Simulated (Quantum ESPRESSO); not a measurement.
# puckered SnSe, 1 layer: electron bands

Puckered SnSe, 1 layer; a = 4.320 Å and b = 4.264 Å in the plane. These bands were taken from a PBE calculation by Quantum ESPRESSO. Dots are the computed points. Zero is the top of the valence band.

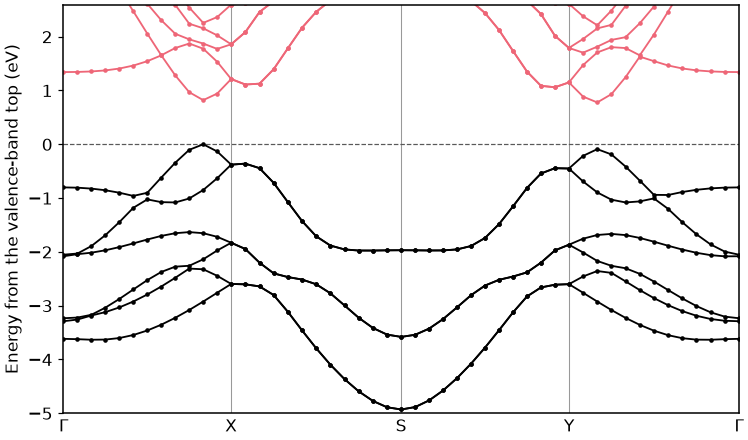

**Where on the path is the highest filled state?** Between X and Γ (about 17 % of the way from X).

**Where is the bottom of the conduction band?** Between Y and Γ (about 17 % of the way from Y).

**Is the gap on this path direct, and how large is it?** Indirect, 0.78 eV; the smallest vertical gap is 0.82 eV.

Spin–orbit coupling is left out.

Measured cost of this study's runs, whether or not they are used above (Quantum ESPRESSO's pw.x, PBE, SnSe, 4 atoms, cutoff 40 Ry), all on 4 MPI ranks of Intel Xeon Platinum 8259CL at 2.50GHz (Skylake/Cascade Lake), shared host:

| run | k-mesh | wall time |
| --- | --- | --- |
| SCF | 8×8×1 | 68 s |
| bands at fixed density | – | 98 s |

Each time is that of one step. Some steps read the files of earlier runs, which need not all be listed here.

[This study's Quantum ESPRESSO runs used version 7.5.]
